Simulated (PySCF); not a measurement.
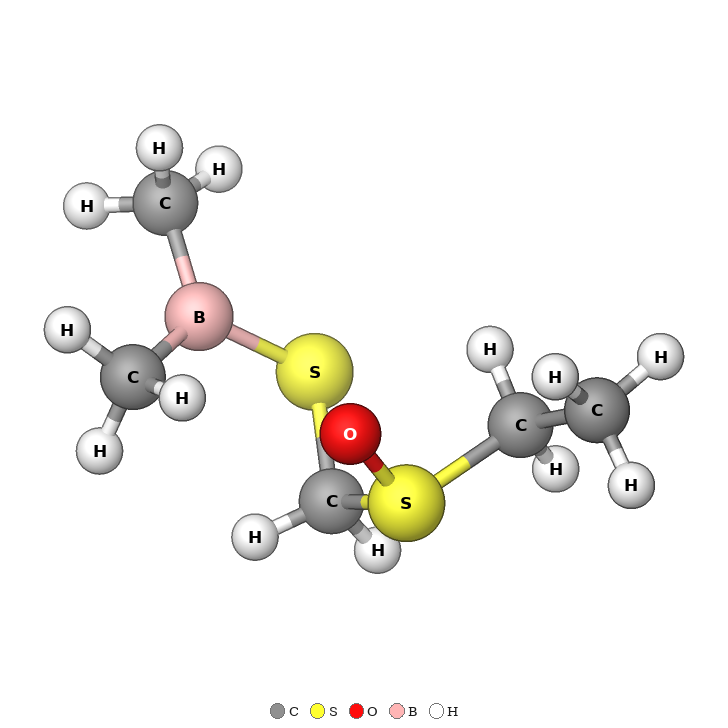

The computed structure is the end point of a GFN2-xTB optimisation. No frequency run is at hand to confirm it as a minimum. Level of theory: PBE0/pcSseg-1, gas phase (PySCF 2.14.0).

Predict the main results.

The species is C₅H₁₃BOS₂ (`CC[S@@](=O)CSB(C)C`).
- dipole moment: 2.53 D
- HOMO energy (Kohn–Sham orbital): −6.76 eV
- LUMO energy (Kohn–Sham orbital): −0.43 eV
- HOMO–LUMO gap: 6.34 eV

The geometry is semi-empirical. Around B such bond lengths and angles can be off by a tenth of an ångström or more and by several degrees, and values that hang on the shape move with them.

The PBE0/pcSseg-1 NMR shielding run behind this (22 atoms in its input) took 1.7 min of wall time on one thread of Arm Neoverse V1, with a peak memory of 1.1 GiB. The host was shared, so the time is rough.
